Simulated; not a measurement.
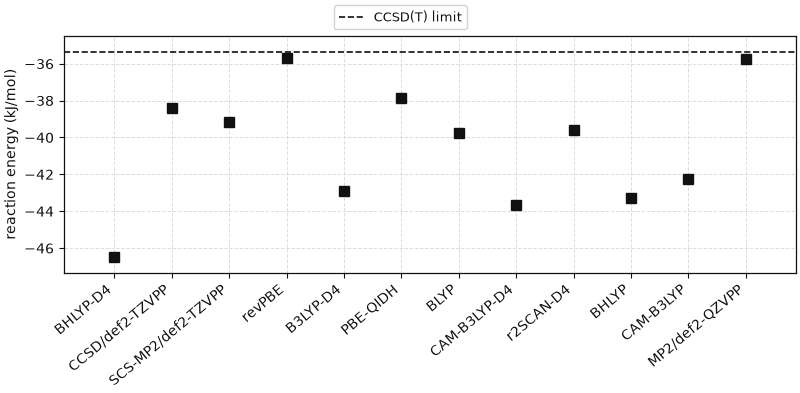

Electronic reaction energy of CH₅BGaNS ([GaH2][NH]B1CS1) + SiH₃SOCl (O[SiH](S)Cl) → GaSiH₄SOCl (S[SiH](Cl)[O][GaH2]) + CH₄BNS (NB1CS1) (SMILES in brackets) at several levels (functionals in def2-TZVPP unless a basis is named), isolated molecules at PBE0-D4 triple-zeta geometries, minima by their frequencies, no zero-point or thermal terms. The line is frozen-core CCSD(T) at the basis limit (MP2 extrapolated from triple and quadruple zeta, plus CCSD(T) less MP2 in a smaller set). PBE-QIDH holds a correlation term that converges slowly with the basis, so part of the distance to the limit is basis error. No dispersion term is added to revPBE, PBE-QIDH, BLYP, BHLYP and CAM-B3LYP. The distance of CCSD/def2-TZVPP, SCS-MP2/def2-TZVPP and MP2/def2-QZVPP to the limit includes basis error.

What do zero-point energy and temperature add?

Answer. Zero-point change 1.4 kJ/mol; at 298.15 K and 1 bar the CCSD(T) limit plus thermal terms gives an enthalpy of reaction of −33.5 and a free energy of −36.4 kJ/mol (harmonic PBE0-D4 modes, ideal gas).

Give the values.

Answer.
```csv
level,kJ/mol,less CCSD(T) limit
BHLYP-D4,−46.5,−11.1
CCSD/def2-TZVPP,−38.4,−3.1
SCS-MP2/def2-TZVPP,−39.1,−3.8
revPBE,−35.7,−0.3
B3LYP-D4,−42.9,−7.5
PBE-QIDH,−37.9,−2.5
BLYP,−39.8,−4.4
CAM-B3LYP-D4,−43.6,−8.3
r2SCAN-D4,−39.6,−4.2
BHLYP,−43.3,−7.9
CAM-B3LYP,−42.2,−6.9
MP2/def2-QZVPP,−35.8,−0.4
CCSD(T) limit,−35.4,0.0
```

Caveats: no scalar relativity up to krypton; outer-core shells are correlated without core-valence functions, which makes the correlated values less sure; one conformer of each flexible molecule.
